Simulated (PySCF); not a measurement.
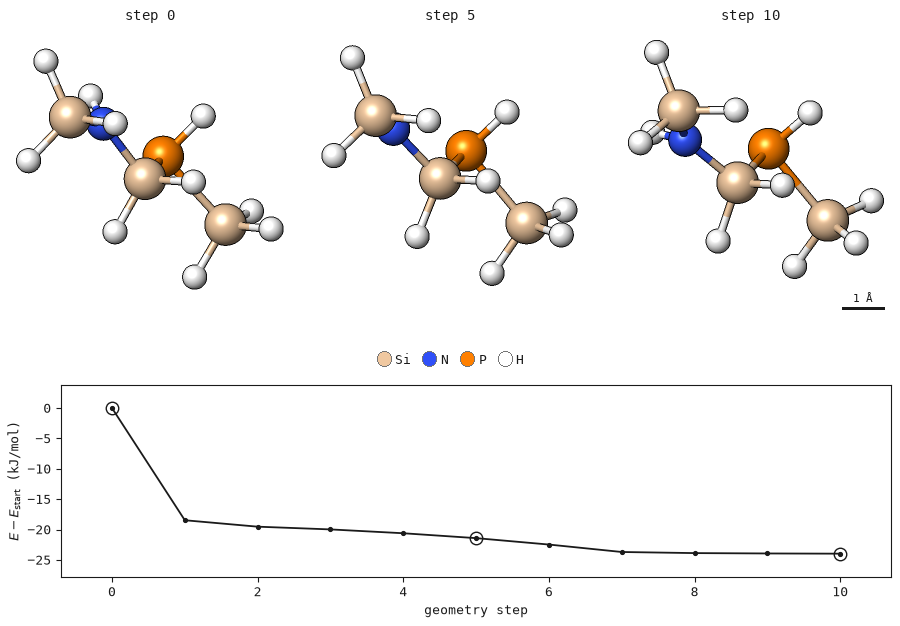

Frames of a relaxation of Si$_{3}$PNH$_{10}$, marked on the history of the run. A ball-and-stick model, seen from a free direction.

The start comes from GFN2-xTB. Its atoms were then displaced at random by about 0.01 Å.

All numbers below come from PySCF, PBE0-D3(BJ)/def2-SVP geometry optimisation, gas phase. 

What happens along the run?

Answer. The largest move after the best rigid fit is that of an H atom, 1.25 Å. By element the largest moves are H 1.25 Å, N 0.59 Å, Si 0.26 Å, P 0.23 Å. Some distances before and after: P–Si 2.206 → 2.262 Å, H–Si 1.449 → 1.498 Å, H–P 1.385 → 1.429 Å, H–Si 1.470 → 1.497 Å. Among the angles between lasting bonds that change: N–Si–P 103.8° → 110.1°, H–Si–H 112.6° → 107.5°, Si–P–Si 99.2° → 95.6°. Among other motions, groups turn about N–Si by about 50°, N–Si by about 30°. Over 10 geometry steps the energy falls by 24.0 kJ/mol. The run took 73 s on 1 thread of Arm Neoverse V2 (shared host). From step 0 to 5: an H atom moves most (0.63 Å), energy −21.4 kJ/mol. From step 5 to 10: an H atom moves most (0.63 Å), energy −2.56 kJ/mol.
